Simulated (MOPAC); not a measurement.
AlSiH4SClO: frequency calculation (part 1 of 2)

- system: AlSiH4SClO
- method: MNDO, closed shell (MOPAC 23.2.5)

The geometry was optimised with MNDO.

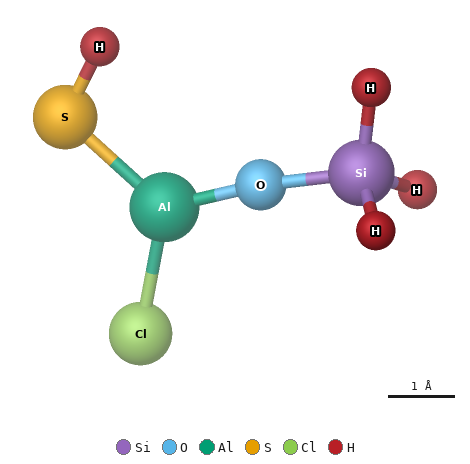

Fig. 1: The structure as given in the input (ball-and-stick view, seen at a tilt). Sticks mark near contacts. Bond lengths as drawn: Al–Cl 2.09 Å, Al–O 1.61 Å, Al–S 2.05 Å, H–S 1.30 Å, H–Si 1.38 Å and O–Si 1.63 Å.

**Input file (mol.mop)**
```
MNDO FORCE THERMO(298,398,100) THREADS=1 AUX(PRECISION=6)
AlClH4OSSi charge 0
[SiH3][O][Al]([SH])[Cl]
Si    -1.719313 +1    -0.069955 +1     0.073441 +1
O     -0.100185 +1     0.131487 +1     0.005307 +1
Al     1.463951 +1     0.500469 +1    -0.059850 +1
S      2.934471 +1    -0.922783 +1    -0.129435 +1
Cl     2.001307 +1     2.519094 +1    -0.073244 +1
H     -2.286481 +1     0.532359 +1    -1.033465 +1
H     -1.980352 +1    -1.428777 +1     0.066059 +1
H     -2.186611 +1     0.500994 +1     1.241971 +1
H      2.293429 +1    -2.050379 +1    -0.106656 +1
```

Machine: 1 thread of Arm Neoverse N1, 16 GiB of memory available, shared host.

Launch command:
```bash
mopac mol.mop
```

**Output**
```
MOPAC v23.2.5
MNDO CALCULATION RESULTS

 *  MNDO       - The MNDO Hamiltonian to be used
 *  FORCE      - FORCE CALCULATION SPECIFIED
 *  THREADS=1  - MULTI-THREADING NOT USED
 *  AUX        - OUTPUT AUXILIARY INFORMATION
 *  THERMO     - THERMODYNAMIC QUANTITIES TO BE CALCULATED
MNDO FORCE THERMO(298,398,100) THREADS=1 AUX(PRECISION=6)
 AlClH4OSSi charge 0
 [SiH3][O][Al]([SH])[Cl]
   ATOM   CHEMICAL          X               Y               Z
  NUMBER   SYMBOL      (ANGSTROMS)     (ANGSTROMS)     (ANGSTROMS)

     1      Si         -1.71931300  *  -0.06995500  *   0.07344100  *
     2       O         -0.10018500  *   0.13148700  *   0.00530700  *
     3      Al          1.46395100  *   0.50046900  *  -0.05985000  *
     4       S          2.93447100  *  -0.92278300  *  -0.12943500  *
     5      Cl          2.00130700  *   2.51909400  *  -0.07324400  *
     6       H         -2.28648100  *   0.53235900  *  -1.03346500  *
     7       H         -1.98035200  *  -1.42877700  *   0.06605900  *
     8       H         -2.18661100  *   0.50099400  *   1.24197100  *
     9       H          2.29342900  *  -2.05037900  *  -0.10665600  *

          CARTESIAN COORDINATES

    NO.       ATOM           X           Y           Z

     1        Si         -1.7193     -0.0700      0.0734
     2         O         -0.1002      0.1315      0.0053
     3        Al          1.4640      0.5005     -0.0599
     4         S          2.9345     -0.9228     -0.1294
     5        Cl          2.0013      2.5191     -0.0732
     6         H         -2.2865      0.5324     -1.0335
     7         H         -1.9804     -1.4288      0.0661
     8         H         -2.1866      0.5010      1.2420
     9         H          2.2934     -2.0504     -0.1067

           Empirical Formula: H4 O Si Al S Cl  =     9 atoms

      MOLECULAR POINT GROUP   :   Cs

      RHF CALCULATION, NO. OF DOUBLY OCCUPIED LEVELS = 15

          HEAT OF FORMATION =    -165.061574 KCALS/MOLE

          CARTESIAN COORDINATE DERIVATIVES

   NUMBER  ATOM         X            Y            Z

     1      Si     -0.000538    -0.002885     0.001559
     2       O     -0.005023    -0.003546    -0.002480
     3      Al      0.013897     0.011674    -0.002251
     4       S     -0.026191    -0.019378    -0.002770
     5      Cl      0.004873     0.003395     0.000744
     6       H      0.000950    -0.005319     0.002894
     7       H      0.003893     0.002535    -0.004964
     8       H     -0.007428     0.001822     0.004015
     9       H      0.015567     0.011702     0.003255

 DIPOLE           X         Y         Z       TOTAL
 POINT-CHG.    -1.722    -1.785    -0.001     2.481
 HYBRID        -1.684    -0.091     0.001     1.687
 SUM           -3.407    -1.876    -0.001     3.889

          GRADIENT NORM =   0.04520

          MOLECULAR WEIGHT =  142.61

          ROTATIONAL CONSTANTS IN CM(-1)

          A =    0.07422876   B =    0.03923874   C =    0.02587545

           PRINCIPAL MOMENTS OF INERTIA IN UNITS OF 10**(-40)*GRAM-CM**2

          A =      377.1146   B =      713.3959   C =     1081.8266

          ORIENTATION OF MOLECULE IN FORCE CALCULATION

    NO.       ATOM         X         Y         Z

     1         Si      -2.8254   -0.2203   -0.0001
     2          O      -1.1924   -0.2203   -0.0001
     3         Al       0.4067   -0.0472   -0.0001
     4          S       1.6920   -1.6412   -0.0017
     5         Cl       1.1890    1.8897    0.0017
     6          H      -3.2673    0.4373   -1.1324
     7          H      -3.2516   -1.5367   -0.0134
     8          H      -3.2671    0.4143    1.1454
     9          H       0.9164   -2.6811   -0.0019

    FIRST DERIVATIVES WILL BE USED IN THE CALCULATION OF SECOND DERIVATIVES

          ESTIMATED TIME TO COMPLETE CALCULATION =        0.42 SECONDS

    FOR POINT-GROUP Cs   THERE ARE   2 UNIQUE SYMMETRY FUNCTIONS.

 STEP:   1 TIME =     0.00 SECS, INTEGRAL =      0.00 TIME LEFT: 172800.00
 STEP:   2 TIME =     0.00 SECS, INTEGRAL =      0.00 TIME LEFT: 172800.00
 STEP:   3 TIME =     0.01 SECS, INTEGRAL =      0.01 TIME LEFT: 172799.99
 STEP:   4 TIME =     0.01 SECS, INTEGRAL =      0.02 TIME LEFT: 172799.98
 STEP:   5 TIME =     0.01 SECS, INTEGRAL =      0.02 TIME LEFT: 172799.98
 STEP:   6 TIME =     0.00 SECS, INTEGRAL =      0.02 TIME LEFT: 172799.98
 STEP:   7 TIME =     0.01 SECS, INTEGRAL =      0.03 TIME LEFT: 172799.97
 STEP:   8 TIME =     0.01 SECS, INTEGRAL =      0.04 TIME LEFT: 172799.96
 STEP:   9 TIME =     0.00 SECS, INTEGRAL =      0.04 TIME LEFT: 172799.96
 STEP:  10 TIME =     0.00 SECS, INTEGRAL =      0.04 TIME LEFT: 172799.96
 STEP:  11 TIME =     0.01 SECS, INTEGRAL =      0.05 TIME LEFT: 172799.95
 STEP:  12 TIME =     0.01 SECS, INTEGRAL =      0.05 TIME LEFT: 172799.95
 STEP:  13 TIME =     0.01 SECS, INTEGRAL =      0.06 TIME LEFT: 172799.94
 STEP:  14 TIME =     0.00 SECS, INTEGRAL =      0.06 TIME LEFT: 172799.94
 STEP:  15 TIME =     0.00 SECS, INTEGRAL =      0.06 TIME LEFT: 172799.94
 STEP:  16 TIME =     0.01 SECS, INTEGRAL =      0.07 TIME LEFT: 172799.93
 STEP:  17 TIME =     0.00 SECS, INTEGRAL =      0.07 TIME LEFT: 172799.93
 STEP:  18 TIME =     0.00 SECS, INTEGRAL =      0.07 TIME LEFT: 172799.93
 STEP:  19 TIME =     0.01 SECS, INTEGRAL =      0.08 TIME LEFT: 172799.92
 STEP:  20 TIME =     0.00 SECS, INTEGRAL =      0.08 TIME LEFT: 172799.92
 STEP:  21 TIME =     0.00 SECS, INTEGRAL =      0.08 TIME LEFT: 172799.92
 STEP:  22                       INTEGRAL =      0.08 TIME LEFT: 172799.92
 STEP:  23                       INTEGRAL =      0.08 TIME LEFT: 172799.92
 STEP:  24                       INTEGRAL =      0.08 TIME LEFT: 172799.92
 STEP:  25 TIME =     0.00 SECS, INTEGRAL =      0.08 TIME LEFT: 172799.92
 STEP:  26 TIME =     0.01 SECS, INTEGRAL =      0.09 TIME LEFT: 172799.91
 STEP:  27 TIME =     0.01 SECS, INTEGRAL =      0.09 TIME LEFT: 172799.91

(To convert to Hartree/Bohr^2, multiply by (10^(-21) x N x a0^2)/(4.184 x 627.51) =  0.0642)

           FORCE MATRIX IN MILLIDYNES/ANGSTROM

                 Si  1       O  2      Al  3       S  4      Cl  5       H  6
 ------------------------------------------------------------------------------
    Si    1  10.669579
     O    2   5.016184  11.083798
    Al    3   0.791799   5.061696   8.193379
     S    4   0.075612   0.316014   2.295615   6.204897
    Cl    5   0.099921   0.324670   2.441115   0.147421   2.738448
     H    6   2.964741   0.413156   0.068198   0.010730   0.014067   3.214402
     H    7   2.941543   0.419666   0.062483   0.009850   0.013964   0.217288
     H    8   2.964407   0.413045   0.068106   0.010698   0.014149   0.213876
     H    9   0.018737   0.029579   0.232610   5.207100   0.030161   0.002323

                  H  7       H  8       H  9
 ------------------------------------------
     H    7   3.197304
     H    8   0.217293   3.214402
     H    9   0.003011   0.002341   5.280302

          HEAT OF FORMATION =    -165.061574 KCALS/MOLE

          ZERO POINT ENERGY      27.403 KCAL/MOL

         NOTE: SYSTEM IS NOT A GROUND STATE, THEREFORE ZERO POINT
         ENERGY IS NOT MEANINGFULL. ZERO POINT ENERGY PRINTED
         DOES NOT INCLUDE THE  1 IMAGINARY FREQUENCIES

           NORMAL COORDINATE ANALYSIS (Total motion = 1 Angstrom)

   Root No.       1         2         3         4         5         6         7         8

                 1 A"      1 A'      2 A"      2 A'      3 A"      3 A'      4 A"      4 A'

                 -51.9      64.3     111.6     129.3     226.0     240.9     258.8     384.7

           1    0.0000    0.0074   -0.0000   -0.0864    0.0000   -0.0119   -0.0000   -0.1167
           2    0.0000    0.0963    0.0000    0.0032    0.0000   -0.0014    0.0000   -0.0032
           3   -0.0012    0.0001   -0.0642    0.0000   -0.0048    0.0000    0.0064   -0.0000
           4    0.0000    0.0084    0.0000   -0.0819    0.0000   -0.0131   -0.0000   -0.0673
           5   -0.0000   -0.0733   -0.0002   -0.0076   -0.0000    0.2207    0.0001   -0.0359
           6   -0.0007   -0.0001    0.1650   -0.0000    0.0459    0.0002   -0.1273   -0.0000
           7    0.0000    0.0065    0.0000   -0.0794   -0.0000    0.0124    0.0000   -0.0169
           8   -0.0000   -0.0509   -0.0001   -0.0197    0.0001   -0.0430   -0.0001   -0.0045
           9    0.0010   -0.0000    0.1023   -0.0000   -0.0591   -0.0000    0.1128   -0.0000
          10    0.0000    0.0672    0.0000    0.0834    0.0000    0.0578   -0.0000    0.0958
          11    0.0000   -0.0006    0.0001    0.1176    0.0000   -0.0324    0.0000   -0.1228
          12   -0.0103    0.0000   -0.0561    0.0001   -0.0130   -0.0001   -0.0361   -0.0001
          13   -0.0000   -0.0789   -0.0000    0.0914   -0.0000   -0.0478    0.0000    0.0572
          14   -0.0000   -0.0153    0.0000   -0.0915   -0.0000   -0.0281    0.0000    0.1353
          15    0.0103   -0.0000   -0.0403   -0.0001    0.0204   -0.0000   -0.0167    0.0001
          16    0.0003    0.0755    0.1626   -0.0790    0.0406   -0.1173   -0.1170   -0.1000
          17   -0.2792    0.1448    0.0052    0.0068    0.0001   -0.0835    0.0085    0.0081
          18   -0.1616    0.0018   -0.1250   -0.0003   -0.0210   -0.0048    0.0592    0.0024
          19    0.0000   -0.1318    0.0000   -0.0963    0.0000    0.1987   -0.0000   -0.1603
          20   -0.0003    0.1419    0.0001    0.0070    0.0000   -0.0728   -0.0000    0.0139
          21    0.3187    0.0001   -0.1389    0.0000   -0.0219   -0.0000    0.0580    0.0000
          22   -0.0003    0.0755   -0.1626   -0.0790   -0.0406   -0.1173    0.1170   -0.1000
          23    0.2795    0.1447   -0.0050    0.0068   -0.0001   -0.0835   -0.0086    0.0081
          24   -0.1611   -0.0015   -0.1250    0.0003   -0.0210    0.0047    0.0592   -0.0024
          25    0.0000    0.1065    0.0000    0.2204    0.0000    0.0856    0.0000    0.0709
          26    0.0000   -0.0300   -0.0000    0.0159   -0.0007   -0.0530   -0.0004   -0.1032
          27   -0.0126   -0.0000    0.0229    0.0000    0.7435   -0.0001    0.3799   -0.0001

   Root No.       9        10        11        12        13        14        15        16

                 5 A'      6 A'      7 A'      8 A'      5 A"      9 A'      6 A"     10 A'

                 601.6     660.7     721.6     782.2     785.7     938.7     943.9    1036.2

           1   -0.0298   -0.0870   -0.0295   -0.0029    0.0000   -0.0004   -0.0000   -0.0363
           2   -0.0058   -0.0011   -0.0035    0.0305   -0.0001   -0.0273    0.0000    0.0002
           3   -0.0000    0.0000   -0.0000    0.0001    0.0342   -0.0000   -0.0267   -0.0000
           4   -0.0000    0.0173    0.0120    0.0026   -0.0000   -0.0007    0.0000   -0.0010
           5   -0.0154   -0.0078   -0.0029   -0.0427    0.0000    0.0079   -0.0000   -0.0008
           6   -0.0000   -0.0000   -0.0000   -0.0000   -0.0461    0.0000    0.0080   -0.0000
           7    0.0129    0.1267    0.0514    0.0011    0.0000    0.0006    0.0000    0.0068
           8    0.2135   -0.0321    0.0351    0.0084   -0.0000   -0.0028    0.0000    0.0009
           9    0.0002   -0.0000    0.0000    0.0000    0.0034   -0.0000   -0.0013   -0.0000
          10    0.0679   -0.0142   -0.0287    0.0000    0.0000   -0.0001    0.0000   -0.0009
          11   -0.0693    0.0329    0.0006   -0.0018    0.0000    0.0005    0.0000    0.0005
          12   -0.0001    0.0000    0.0000   -0.0000   -0.0008   -0.0000    0.0002   -0.0000
          13   -0.0362   -0.0044   -0.0069   -0.0000   -0.0000    0.0000   -0.0000   -0.0006
          14   -0.0965   -0.0071   -0.0121   -0.0020    0.0000    0.0006    0.0000   -0.0008
          15   -0.0001   -0.0000   -0.0000   -0.0000   -0.0005   -0.0000    0.0002    0.0000
          16    0.0019   -0.1173   -0.0277   -0.2143    0.4164   -0.0408    0.0622    0.2965
          17    0.0338   -0.0123    0.0079   -0.0669    0.0431    0.3575    0.2200    0.0519
          18    0.0089    0.0095    0.0060    0.0334   -0.1159    0.2309    0.0866   -0.0980
          19   -0.1206   -0.1184   -0.0910    0.4194   -0.0001    0.0923    0.0000    0.2953
          20    0.0289    0.0121    0.0189   -0.1186    0.0000   -0.0462   -0.0004   -0.1065
          21    0.0000    0.0000    0.0000   -0.0001   -0.0409   -0.0000    0.4708   -0.0001
          22    0.0019   -0.1173   -0.0277   -0.2145   -0.4163   -0.0408   -0.0622    0.2965
          23    0.0338   -0.0123    0.0079   -0.0669   -0.0429    0.3579   -0.2202    0.0517
          24   -0.0088   -0.0095   -0.0060   -0.0335   -0.1159   -0.2302    0.0862    0.0981
          25   -0.2872   -0.2837    0.5586    0.0189    0.0000   -0.0019    0.0000    0.0053
          26    0.1936    0.2272   -0.4239   -0.0153    0.0000    0.0018    0.0000   -0.0037
          27    0.0002    0.0002   -0.0004   -0.0000    0.0054   -0.0000   -0.0037   -0.0001

   Root No.      17        18        19        20        21

                11 A'     12 A'      7 A"     13 A'     14 A'

                1214.5    2331.5    2340.9    2370.3    3025.2

           1   -0.1203   -0.0010    0.0000    0.0093    0.0001
           2   -0.0011   -0.0246    0.0000   -0.0025    0.0000
           3    0.0000   -0.0000   -0.0269   -0.0000   -0.0000
           4    0.4530   -0.0008    0.0000    0.0048   -0.0001
           5    0.0237   -0.0008   -0.0000    0.0000    0.0000
           6   -0.0000    0.0000   -0.0009   -0.0000   -0.0000
           7   -0.1338    0.0002    0.0000   -0.0009   -0.0000
           8   -0.0115   -0.0002    0.0000   -0.0001   -0.0006
           9   -0.0000   -0.0000   -0.0001   -0.0000   -0.0000
          10    0.0004   -0.0000    0.0000    0.0001   -0.0178
          11   -0.0023    0.0000    0.0000   -0.0000   -0.0242
          12    0.0000   -0.0000   -0.0000   -0.0001   -0.0000
          13   -0.0002   -0.0000   -0.0000    0.0000    0.0000
          14    0.0005    0.0000    0.0000    0.0001    0.0001
          15   -0.0000   -0.0000    0.0001    0.0001    0.0000
          16   -0.0840   -0.0719    0.1613   -0.1141   -0.0002
          17   -0.0137    0.0907   -0.2303    0.1668    0.0000
          18    0.0320   -0.1773    0.3885   -0.2913   -0.0002
          19   -0.0951    0.1794    0.0000   -0.0845   -0.0002
          20    0.0408    0.5203   -0.0000   -0.2617   -0.0005
          21    0.0000    0.0005   -0.0126   -0.0003   -0.0000
          22   -0.0840   -0.0718   -0.1613   -0.1141   -0.0002
          23   -0.0136    0.0903    0.2295    0.1661    0.0000
          24   -0.0320    0.1775    0.3890    0.2917    0.0002
          25   -0.0034    0.0002    0.0000   -0.0005    0.5678
          26    0.0016    0.0001    0.0000   -0.0000    0.7840
          27    0.0000    0.0000   -0.0003   -0.0001    0.0007

           MASS-WEIGHTED COORDINATE ANALYSIS (NORMAL COORDINATES)

   Root No.       1         2         3         4         5         6         7         8

                 1 A"      1 A'      2 A"      2 A'      3 A"      3 A'      4 A"      4 A'

                 -51.9      64.3     111.6     129.3     226.0     240.9     258.8     384.7

           1    0.0000    0.0414   -0.0000   -0.3385    0.0000   -0.0580   -0.0000   -0.4280
           2    0.0000    0.5385    0.0002    0.0125    0.0000   -0.0068    0.0000   -0.0119
           3   -0.0111    0.0004   -0.3249    0.0000   -0.0300    0.0001    0.0370   -0.0000
           4    0.0000    0.0354    0.0000   -0.2423    0.0000   -0.0481   -0.0000   -0.1862
           5   -0.0000   -0.3096   -0.0006   -0.0226   -0.0002    0.8103    0.0006   -0.0995
           6   -0.0051   -0.0003    0.6302   -0.0000    0.2180    0.0008   -0.5558   -0.0001
           7    0.0000    0.0354    0.0000   -0.3051   -0.0000    0.0591    0.0000   -0.0606
           8   -0.0000   -0.2790   -0.0005   -0.0756    0.0003   -0.2051   -0.0006   -0.0161
           9    0.0096   -0.0003    0.5072   -0.0001   -0.3639   -0.0002    0.6399   -0.0000
          10    0.0000    0.4015    0.0000    0.3491    0.0000    0.3004   -0.0000    0.3755
          11    0.0001   -0.0037    0.0003    0.4923    0.0001   -0.1684    0.0002   -0.4809
          12   -0.1033    0.0001   -0.3035    0.0005   -0.0872   -0.0003   -0.2230   -0.0005
          13   -0.0000   -0.4958   -0.0001    0.4024   -0.0000   -0.2610    0.0000    0.2358
          14   -0.0001   -0.0961    0.0002   -0.4027   -0.0001   -0.1538    0.0001    0.5573
          15    0.1082   -0.0000   -0.2289   -0.0004    0.1441   -0.0002   -0.1085    0.0005
          16    0.0004    0.0800    0.1558   -0.0586    0.0484   -0.1081   -0.1282   -0.0695
          17   -0.4959    0.1534    0.0050    0.0051    0.0002   -0.0769    0.0093    0.0056
          18   -0.2870    0.0019   -0.1198   -0.0002   -0.0250   -0.0045    0.0649    0.0017
          19    0.0000   -0.1397    0.0000   -0.0715    0.0000    0.1831   -0.0000   -0.1114
          20   -0.0005    0.1504    0.0001    0.0052    0.0000   -0.0671   -0.0000    0.0097
          21    0.5660    0.0001   -0.1331    0.0000   -0.0260   -0.0000    0.0635    0.0000
          22   -0.0005    0.0800   -0.1558   -0.0586   -0.0484   -0.1081    0.1282   -0.0695
          23    0.4964    0.1534   -0.0048    0.0051   -0.0001   -0.0769   -0.0094    0.0056
          24   -0.2861   -0.0016   -0.1198    0.0003   -0.0250    0.0044    0.0649   -0.0016
          25    0.0000    0.1128    0.0000    0.1636    0.0001    0.0789    0.0000    0.0492
          26    0.0000   -0.0318   -0.0000    0.0118   -0.0008   -0.0488   -0.0004   -0.0717
          27   -0.0223   -0.0000    0.0219    0.0000    0.8855   -0.0001    0.4163   -0.0001

   Root No.       9        10        11        12        13        14        15        16

                 5 A'      6 A'      7 A'      8 A'      5 A"      9 A'      6 A"     10 A'

                 601.6     660.7     721.6     782.2     785.7     938.7     943.9    1036.2
```

Time and hardware: the MOPAC run behind this (9 atoms in its input) took 0.18 s on one thread of Arm Neoverse N1. The machine was shared with other jobs.
